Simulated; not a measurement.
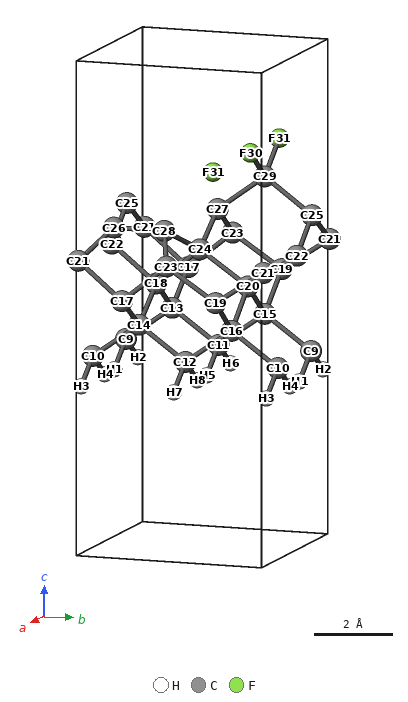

Fig. 1: The structure as given in the input (ball-and-stick view of the cell of the calculation, with the vacuum cut short, seen slightly off an axis; atoms are numbered from 1 in the order of the input). An atom can appear more than once, as a periodic image.

# C21H8F2: nudged elastic band (part 1 of 3)

System: C21H8F2 (slab, 31 atoms in the cell).
Method: DFT PBE, scalar-relativistic, plane waves, PAW, PAW set soft_1, no spin polarisation.

The run did not end well. The input holds or restrains some coordinates. It belongs to a series of runs on one base structure; here: band between the two ends. Figures and captions count atoms from 1; the log counts them from 0 in places.

## Output
```
Warning: neb: disabling space-group detection — the band's intermediate images generally break the endpoint symmetry, so no spatial operation reduces the k-mesh or symmetrises the density, except that a semilocal band can use its path's symmetry ahead of convergence; time reversal is kept, so that k and −k are solved as one point where they differ and the mesh holds both, and exact exchange and, on two spinor components, a DFT+U term hold to it where the run has them: on two components no moment then forms, and a state that bears one, which a typed moment (crystal.atoms[].spin; refused beside efield: under a hybrid functional) reaches, can lie lower, under hf by electronvolts; crystal.symmetry.detect: false (a key that needs symmetry detection or time reversal refuses this as the deck is read) with time_reversal: false beside it drops time reversal too
Warning: between the path's two end points as given, atom 29 moves 4.117 Å, but a periodic copy of its final position lies 1.655 Å from its initial position (atoms with a nearer copy: 1). The path is placed between the positions as given. If the final geometry was wrapped back into the cell, it goes the long way round and its barrier is wrong: give each position of final_atoms that was wrapped, be it another atom's, in the copy that is meant, in a crystal or on a slab the one nearest to the atom's initial position, of atoms alone in their cell the one beside the others as in crystal.atoms, all in one place with crystal.atoms. If the atom really moves that far, or all atoms stand shifted by as much, ignore this warning
Engine: dft, aarch64-unknown-linux-gnu
Pseudopotentials: kind: paw
Pseudopotential: H, paw, valence charge 1, recommended cutoff 420 eV (normal), [file]
Pseudopotential: C, paw, valence charge 4, recommended cutoff 420 eV (normal), [file]
Pseudopotential: F, paw, valence charge 7, recommended cutoff 420 eV (normal), [file]
Functional definition: PBE
  parameter kappa = 0.804
  parameter beta = 0.06672455060314922
  exchange = pbe_x(kappa = kappa, mu = beta*pi^2/3)
  correlation = pbe_c(beta = beta)
NEB image 0
Crystal: 31 atoms, lattice volume = 437.525 Å³
Basis set: ecut = 420 eV, 8557 PW (Γ), exchange–correlation on 72×72×240 points (8 copies of the dense FFT grid, shifted against one another)
Bands: 84, of which v1, the nominal top of the filled ones, is band 53 counted from 1 (52 counted from 0)
Symmetry: 1 space group operations
k-points: 4
Non-local potential: H, projectors of the file, l = 0: 2, l = 1: 1
Non-local potential: C, projectors of the file, l = 0: 2, l = 1: 2, l = 2: 1
Non-local potential: F, projectors of the file, l = 0: 2, l = 1: 2, l = 2: 1
PAW form: soft (Blöchl's): semilocal exchange-correlation on the pseudo side does not see the compensation charge
PAW one-centre angular grid: H, 110 points (default); XC on 64 Gauss nodes
PAW one-centre angular grid: C, 110 points (default); XC on 64 Gauss nodes
PAW one-centre angular grid: F, 110 points (default); XC on 64 Gauss nodes
Initial density: superposition of atomic densities (neutral atoms: chi_scale 0, normalization atom)
Initial wavefunctions: pseudopotential atomic-orbital guess
Functional: x = pbe(κ = 0.804, μ = 0.2195149727645171), c = pbe(β = 0.06672455060314922)
SCF iter   1: F=—  HF=-7002.274647 eV  |F-HF|=—  |Δ(HF+E_count)|=         —  Δρ=9.24e-2  dr2=3.20e1  ethr=3.10e-3  ⟨swp⟩=7.8  Hψ=1778  notcnv=0  defer=70
preconditioner: auto → Resta (q_TF=auto, 2.154 Å⁻¹)  ε∞=2.2  [insulator: Δε(μ)=0.943 eV  Ē_g=17.000 eV  σ=0.050 eV  W_gap=1.00  n_scr=74 (ndim 8)  ℏωp=18.3 eV  f_vac=0.531  D(μ)=0.00/eV (n_scr^D=0)  ε∞_Penn≈2.2  vacuum switching on, ρ_ref=2.1e-2 e/Å³]
SCF iter   2: F=—  HF=-6992.589309 eV  |F-HF|=—  |Δ(HF+E_count)|=    9.69e0  Δρ=4.24e-2  dr2=6.34e0  ethr=3.10e-3  ⟨swp⟩=3.2  Hψ=706  notcnv=0  defer=101
preconditioner: auto → LDOS  [metal: Δε(μ)=0.035 eV  Ē_g=16.478 eV  σ=0.050 eV  W_gap=0.37  n_scr=74 (ndim 8)  ℏωp=18.3 eV  f_vac=0.542  D(μ)=13.54/eV (n_scr^D=92)  β→1.0]
SCF iter   3: F=—  HF=-6991.138989 eV  |F-HF|=—  |Δ(HF+E_count)|=    1.45e0  Δρ=2.86e-2  dr2=9.33e0  ethr=3.10e-3  ⟨swp⟩=3.2  Hψ=631  notcnv=0  defer=98
SCF iter   4: F=—  HF=-6990.825513 eV  |F-HF|=—  |Δ(HF+E_count)|=   3.13e-1  Δρ=1.31e-2  dr2=8.78e-1  ethr=3.10e-3  ⟨swp⟩=2.5  Hψ=416  notcnv=0  defer=98
SCF iter   5: F=—  HF=-6990.867967 eV  |F-HF|=—  |Δ(HF+E_count)|=   4.25e-2  Δρ=7.91e-3  dr2=8.41e-1  ethr=8.29e-4  ⟨swp⟩=3.2  Hψ=552  notcnv=0  defer=101
SCF iter   6: F=—  HF=-6990.707390 eV  |F-HF|=—  |Δ(HF+E_count)|=   1.61e-1  Δρ=3.71e-3  dr2=1.53e-1  ethr=7.94e-4  ⟨swp⟩=3.2  Hψ=403  notcnv=0  defer=101
SCF iter   7: F=—  HF=-6990.694070 eV  |F-HF|=—  |Δ(HF+E_count)|=   1.33e-2  Δρ=2.21e-3  dr2=7.28e-2  ethr=1.45e-4  ⟨swp⟩=2.5  Hψ=406  notcnv=0  defer=98
SCF iter   8: F=—  HF=-6990.684481 eV  |F-HF|=—  |Δ(HF+E_count)|=   9.59e-3  Δρ=1.23e-3  dr2=2.44e-2  ethr=6.87e-5  ⟨swp⟩=2.5  Hψ=349  notcnv=0  defer=98
SCF iter   9: F=—  HF=-6990.682085 eV  |F-HF|=—  |Δ(HF+E_count)|=   2.40e-3  Δρ=4.12e-4  dr2=1.20e-3  ethr=2.30e-5  ⟨swp⟩=2.0  Hψ=340  notcnv=0  defer=98
SCF iter  10: F=—  HF=-6990.682436 eV  |F-HF|=—  |Δ(HF+E_count)|=   3.51e-4  Δρ=7.28e-4  dr2=9.38e-3  ethr=1.13e-6  ⟨swp⟩=2.0  Hψ=402  notcnv=0  defer=98
SCF iter  11: F=—  HF=-6990.682053 eV  |F-HF|=—  |Δ(HF+E_count)|=   3.83e-4  Δρ=2.21e-4  dr2=7.36e-4  ethr=1.13e-6  ⟨swp⟩=2.0  Hψ=335  notcnv=0  defer=98
SCF iter  12: F=—  HF=-6990.682023 eV  |F-HF|=—  |Δ(HF+E_count)|=   2.96e-5  Δρ=4.40e-5  dr2=2.20e-5  ethr=6.94e-7  ⟨swp⟩=1.2  Hψ=275  notcnv=0  defer=98
SCF iter  13: F=—  HF=-6990.681938 eV  |F-HF|=—  |Δ(HF+E_count)|=   8.47e-5  Δρ=1.92e-5  dr2=5.32e-6  ethr=2.08e-8  ⟨swp⟩=2.0  Hψ=451  notcnv=0  defer=98
SCF iter  14: F=—  HF=-6990.681939 eV  |F-HF|=—  |Δ(HF+E_count)|=   7.15e-7  Δρ=7.54e-6  dr2=9.73e-7  ethr=5.02e-9  ⟨swp⟩=1.0  Hψ=238  notcnv=0  defer=98
SCF iter  15: F=-6990.681939 eV  HF=-6990.681939 eV  |F-HF|=1.86e-9  |Δ(HF+E_count)|=   1.47e-7  Δρ=2.13e-6  dr2=3.61e-8  ethr=9.43e-11  ⟨swp⟩=4.0  Hψ=1215  notcnv=0
SCF 1 converged in 15 iterations: F = -6990.681939 eV  dr2 = 3.61e-8
  greatest PAW one-centre occupation: 0.933 electrons in one spin orbital (limit 2), on the F atom at site 30 (counted from 0), in its partial waves of l = 0
NSCF: frozen V_eff on 4 k-points
NEB image 6
SCF iter   1: F=—  HF=-7001.120719 eV  |F-HF|=—  |Δ(HF+E_count)|=         —  Δρ=9.32e-2  dr2=3.28e1  ethr=3.10e-3  ⟨swp⟩=7.8  Hψ=1752  notcnv=0  defer=72
preconditioner: auto → Resta (q_TF=auto, 2.154 Å⁻¹)  ε∞=2.2  [insulator: Δε(μ)=1.462 eV  Ē_g=16.930 eV  σ=0.050 eV  W_gap=1.00  n_scr=74 (ndim 8)  ℏωp=18.3 eV  f_vac=0.525  D(μ)=0.00/eV (n_scr^D=0)  ε∞_Penn≈2.2  vacuum switching on, ρ_ref=2.1e-2 e/Å³]
SCF iter   2: F=—  HF=-6991.181667 eV  |F-HF|=—  |Δ(HF+E_count)|=    9.94e0  Δρ=4.36e-2  dr2=6.16e0  ethr=3.10e-3  ⟨swp⟩=3.5  Hψ=723  notcnv=0  defer=99
SCF iter   3: F=—  HF=-6989.316051 eV  |F-HF|=—  |Δ(HF+E_count)|=    1.87e0  Δρ=1.06e-2  dr2=6.80e-1  ethr=3.10e-3  ⟨swp⟩=3.2  Hψ=623  notcnv=0  defer=102
SCF iter   4: F=—  HF=-6989.202767 eV  |F-HF|=—  |Δ(HF+E_count)|=   1.13e-1  Δρ=3.66e-3  dr2=6.15e-2  ethr=6.42e-4  ⟨swp⟩=3.2  Hψ=533  notcnv=0  defer=102
SCF iter   5: F=—  HF=-6989.205412 eV  |F-HF|=—  |Δ(HF+E_count)|=   2.65e-3  Δρ=1.83e-3  dr2=1.50e-2  ethr=5.80e-5  ⟨swp⟩=2.8  Hψ=577  notcnv=0  defer=100
SCF iter   6: F=—  HF=-6989.206284 eV  |F-HF|=—  |Δ(HF+E_count)|=   8.72e-4  Δρ=7.63e-4  dr2=2.57e-3  ethr=1.42e-5  ⟨swp⟩=2.0  Hψ=409  notcnv=0  defer=100
SCF iter   7: F=—  HF=-6989.206670 eV  |F-HF|=—  |Δ(HF+E_count)|=   3.86e-4  Δρ=2.63e-4  dr2=1.77e-4  ethr=2.43e-6  ⟨swp⟩=2.0  Hψ=383  notcnv=0  defer=100
SCF iter   8: F=—  HF=-6989.206805 eV  |F-HF|=—  |Δ(HF+E_count)|=   1.36e-4  Δρ=9.17e-5  dr2=1.94e-5  ethr=1.67e-7  ⟨swp⟩=2.0  Hψ=448  notcnv=0  defer=100
SCF iter   9: F=—  HF=-6989.206824 eV  |F-HF|=—  |Δ(HF+E_count)|=   1.85e-5  Δρ=3.00e-5  dr2=2.38e-6  ethr=1.83e-8  ⟨swp⟩=2.0  Hψ=470  notcnv=0  defer=100
[...]
  greatest PAW one-centre occupation: 0.934 electrons in one spin orbital (limit 2), on the F atom at site 30 (counted from 0), in its partial waves of l = 0
NSCF: frozen V_eff on 4 k-points
NEB end point (image 0): max|allowed force component| = 1.477e-2 eV/Å (the criterion of neb.relax_end_points is 1.000e-2)
NEB end point (image 6): max|allowed force component| = 2.597e-2 eV/Å (the criterion of neb.relax_end_points is 1.000e-2)
NEB image 1
preconditioner: auto → Resta (q_TF=auto, 2.154 Å⁻¹)  ε∞=2.2  [insulator: Δε(μ)=1.646 eV  Ē_g=16.812 eV  σ=0.050 eV  W_gap=1.00  n_scr=74 (ndim 8)  ℏωp=18.3 eV  f_vac=0.524  D(μ)=0.00/eV (n_scr^D=0)  ε∞_Penn≈2.2  vacuum switching on, ρ_ref=2.0e-2 e/Å³]
  greatest PAW one-centre occupation: 0.933 electrons in one spin orbital (limit 2), on the F atom at site 29 (counted from 0), in its partial waves of l = 0
NEB image 2
preconditioner: auto → Resta (q_TF=auto, 2.154 Å⁻¹)  ε∞=2.2  [insulator: Δε(μ)=1.859 eV  Ē_g=16.630 eV  σ=0.050 eV  W_gap=1.00  n_scr=74 (ndim 8)  ℏωp=18.3 eV  f_vac=0.519  D(μ)=0.00/eV (n_scr^D=0)  ε∞_Penn≈2.2  vacuum switching on, ρ_ref=2.0e-2 e/Å³]
  greatest PAW one-centre occupation: 0.935 electrons in one spin orbital (limit 2), on the F atom at site 29 (counted from 0), in its partial waves of l = 0
NEB image 3
preconditioner: auto → Resta (q_TF=auto, 2.154 Å⁻¹)  ε∞=2.2  [insulator: Δε(μ)=1.124 eV  Ē_g=16.538 eV  σ=0.050 eV  W_gap=1.00  n_scr=74 (ndim 8)  ℏωp=18.3 eV  f_vac=0.516  D(μ)=0.00/eV (n_scr^D=0)  ε∞_Penn≈2.2  vacuum switching on, ρ_ref=2.0e-2 e/Å³]
preconditioner: auto → LDOS  [insulator: Δε(μ)=0.051 eV  Ē_g=15.609 eV  σ=0.050 eV  W_gap=0.52  n_scr=74 (ndim 8)  ℏωp=18.1 eV  f_vac=0.527  D(μ)=14.65/eV (n_scr^D=92)  ε∞_Penn≈2.3  β→1.0]
  greatest PAW one-centre occupation: 0.934 electrons in one spin orbital (limit 2), on the F atom at site 29 (counted from 0), in its partial waves of l = 0
NEB image 4
preconditioner: auto → Resta (q_TF=auto, 2.154 Å⁻¹)  ε∞=2.2  [insulator: Δε(μ)=0.400 eV  Ē_g=16.519 eV  σ=0.050 eV  W_gap=1.00  n_scr=74 (ndim 8)  ℏωp=18.3 eV  f_vac=0.516  D(μ)=0.00/eV (n_scr^D=0)  ε∞_Penn≈2.2  vacuum switching on, ρ_ref=2.0e-2 e/Å³]
NEB image 5
preconditioner: auto → Resta (q_TF=auto, 2.154 Å⁻¹)  ε∞=2.2  [insulator: Δε(μ)=1.099 eV  Ē_g=16.614 eV  σ=0.050 eV  W_gap=1.00  n_scr=74 (ndim 8)  ℏωp=18.3 eV  f_vac=0.519  D(μ)=0.00/eV (n_scr^D=0)  ε∞_Penn≈2.2  vacuum switching on, ρ_ref=2.0e-2 e/Å³]
NEB iter   1: max|band force component| = 3.671e0 eV/Å  barrier→ = 4.7536 eV  barrier← = 3.2785 eV  Δτ_max = 0.0623 Å  (91 SCF iters)
NEB image 1
Initial density: handed on by an earlier stage of this run
Initial wavefunctions: those handed on with the density
preconditioner: auto → Resta (q_TF=auto, 2.154 Å⁻¹)  ε∞=2.3  [insulator: Δε(μ)=0.411 eV  Ē_g=15.779 eV  σ=0.050 eV  W_gap=1.00  n_scr=74 (ndim 8)  ℏωp=18.3 eV  f_vac=0.552  D(μ)=0.00/eV (n_scr^D=0)  ε∞_Penn≈2.3  vacuum switching on, ρ_ref=1.8e-2 e/Å³]
NEB image 2
preconditioner: auto → Resta (q_TF=auto, 2.154 Å⁻¹)  ε∞=2.4  [insulator: Δε(μ)=0.543 eV  Ē_g=15.639 eV  σ=0.050 eV  W_gap=1.00  n_scr=74 (ndim 8)  ℏωp=18.3 eV  f_vac=0.548  D(μ)=0.00/eV (n_scr^D=0)  ε∞_Penn≈2.4  vacuum switching on, ρ_ref=1.8e-2 e/Å³]
NEB image 3
preconditioner: auto → Resta (q_TF=auto, 2.154 Å⁻¹)  ε∞=2.4  [insulator: Δε(μ)=0.276 eV  Ē_g=15.570 eV  σ=0.050 eV  W_gap=1.00  n_scr=74 (ndim 8)  ℏωp=18.3 eV  f_vac=0.544  D(μ)=0.01/eV (n_scr^D=0)  ε∞_Penn≈2.4  vacuum switching on, ρ_ref=1.8e-2 e/Å³]
  greatest PAW one-centre occupation: 0.935 electrons in one spin orbital (limit 2), on the F atom at site 30 (counted from 0), in its partial waves of l = 0
NEB image 4
preconditioner: auto → Resta (q_TF=auto, 2.154 Å⁻¹)  ε∞=2.4  [insulator: Δε(μ)=0.272 eV  Ē_g=15.545 eV  σ=0.050 eV  W_gap=1.00  n_scr=74 (ndim 8)  ℏωp=18.3 eV  f_vac=0.542  D(μ)=0.01/eV (n_scr^D=0)  ε∞_Penn≈2.4  vacuum switching on, ρ_ref=1.8e-2 e/Å³]
preconditioner: auto → LDOS  [insulator: Δε(μ)=0.176 eV  Ē_g=15.556 eV  σ=0.050 eV  W_gap=0.99  n_scr=74 (ndim 8)  ℏωp=18.3 eV  f_vac=0.542  D(μ)=0.51/eV (n_scr^D=2)  ε∞_Penn≈2.4  β→1.0]
NEB image 5
preconditioner: auto → Resta (q_TF=auto, 2.154 Å⁻¹)  ε∞=2.4  [insulator: Δε(μ)=0.779 eV  Ē_g=15.626 eV  σ=0.050 eV  W_gap=1.00  n_scr=74 (ndim 8)  ℏωp=18.3 eV  f_vac=0.545  D(μ)=0.00/eV (n_scr^D=0)  ε∞_Penn≈2.4  vacuum switching on, ρ_ref=1.8e-2 e/Å³]
NEB iter   2: max|band force component| = 3.427e0 eV/Å  barrier→ = 4.4321 eV  barrier← = 2.9570 eV  Δτ_max = 0.2000 Å  (44 SCF iters)
[... from here on the SCF iterations and repeated set-up lines of each step are left out, up to the last step ...]
NEB image 1
NEB image 2
NEB image 3
NEB image 4
NEB image 5
NEB iter   3: max|band force component| = 2.788e0 eV/Å  barrier→ = 3.9304 eV  barrier← = 2.4553 eV  Δτ_max = 0.2000 Å  (50 SCF iters)
NEB image 1
NEB image 2
NEB image 3
NEB image 4
NEB image 5
NEB iter   4: max|band force component| = 3.577e0 eV/Å  barrier→ = 3.5908 eV  barrier← = 2.1157 eV  Δτ_max = 0.0601 Å  (53 SCF iters)
NEB image 1
NEB image 2
NEB image 3
NEB image 4
NEB image 5
NEB iter   5: max|band force component| = 2.296e0 eV/Å  barrier→ = 3.3444 eV  barrier← = 1.8693 eV  Δτ_max = 0.0664 Å  (44 SCF iters)
NEB image 1
NEB image 2
NEB image 3
NEB image 4
NEB image 5
NEB iter   6: max|band force component| = 2.405e0 eV/Å  barrier→ = 3.0961 eV  barrier← = 1.6210 eV  Δτ_max = 0.0361 Å  (44 SCF iters)
NEB image 1
NEB image 2
NEB image 3
NEB image 4
NEB image 5
NEB iter   7: max|band force component| = 2.365e0 eV/Å  barrier→ = 2.9700 eV  barrier← = 1.4949 eV  Δτ_max = 0.2000 Å  (41 SCF iters)
NEB image 1
NEB image 2
NEB image 3
NEB image 4
NEB image 5
NEB iter   8: max|band force component| = 2.260e0 eV/Å  barrier→ = 2.7075 eV  barrier← = 1.2324 eV  Δτ_max = 0.0531 Å  (48 SCF iters)
NEB image 1
NEB image 2
NEB image 3
NEB image 4
NEB image 5
NEB iter   9: max|band force component| = 7.005e-1 eV/Å  barrier→ = 2.5841 eV  barrier← = 1.1090 eV  Δτ_max = 0.0398 Å  (41 SCF iters)
NEB image 1
NEB image 2
NEB image 3
NEB image 4
NEB image 5
NEB iter  10: max|band force component| = 5.431e-1 eV/Å  barrier→ = 2.5343 eV  barrier← = 1.0591 eV  Δτ_max = 0.0666 Å  (47 SCF iters)
NEB image 1
NEB image 2
NEB image 3
NEB image 4
NEB image 5
NEB iter  11: max|band force component| = 6.056e-1 eV/Å  barrier→ = 2.4851 eV  barrier← = 1.0100 eV  CI = image 4  Δτ_max = 0.0126 Å  (49 SCF iters)
NEB image 1
NEB image 2
NEB image 3
NEB image 4
NEB image 5
NEB iter  12: max|band force component| = 7.185e-1 eV/Å  barrier→ = 2.4876 eV  barrier← = 1.0125 eV  CI = image 4  Δτ_max = 0.0133 Å  (37 SCF iters)
NEB image 1
NEB image 2
NEB image 3
NEB image 4
NEB image 5
NEB iter  13: max|band force component| = 7.712e-1 eV/Å  barrier→ = 2.4954 eV  barrier← = 1.0203 eV  CI = image 4  Δτ_max = 0.0141 Å  (34 SCF iters)
NEB image 1
NEB image 2
NEB image 3
NEB image 4
NEB image 5
NEB iter  14: max|band force component| = 8.107e-1 eV/Å  barrier→ = 2.5056 eV  barrier← = 1.0304 eV  CI = image 4  Δτ_max = 0.0149 Å  (33 SCF iters)
NEB image 1
NEB image 2
NEB image 3
NEB image 4
NEB image 5
NEB iter  15: max|band force component| = 8.428e-1 eV/Å  barrier→ = 2.5175 eV  barrier← = 1.0423 eV  CI = image 4  Δτ_max = 0.0156 Å  (31 SCF iters)
NEB image 1
NEB image 2
NEB image 3
NEB image 4
NEB image 5
NEB iter  16: max|band force component| = 8.700e-1 eV/Å  barrier→ = 2.5306 eV  barrier← = 1.0555 eV  CI = image 4  Δτ_max = 0.0162 Å  (31 SCF iters)
NEB image 1
NEB image 2
NEB image 3
NEB image 4
NEB image 5
NEB iter  17: max|band force component| = 8.932e-1 eV/Å  barrier→ = 2.5447 eV  barrier← = 1.0696 eV  CI = image 4  Δτ_max = 0.0167 Å  (31 SCF iters)
NEB image 1
NEB image 2
NEB image 3
NEB image 4
NEB image 5
NEB iter  18: max|band force component| = 9.128e-1 eV/Å  barrier→ = 2.5596 eV  barrier← = 1.0845 eV  CI = image 4  Δτ_max = 0.0172 Å  (31 SCF iters)
NEB image 1
NEB image 2
NEB image 3
NEB image 4
NEB image 5
NEB iter  19: max|band force component| = 9.292e-1 eV/Å  barrier→ = 2.5750 eV  barrier← = 1.0999 eV  CI = image 4  Δτ_max = 0.0176 Å  (31 SCF iters)
NEB image 1
NEB image 2
NEB image 3
NEB image 4
NEB image 5
```

Time and hardware: the PBE path search behind this (31 atoms in its input) lasted 24 min of wall time on one thread of Arm Neoverse V1, with a peak memory of 0.95 GiB. Command: `dft run input.yaml --threads 1 --pin off --max-ram 3072MiB --backend cpu --events-out ev --progress --plain --runs-dir out`. The host was shared with other jobs. The program was a development build.
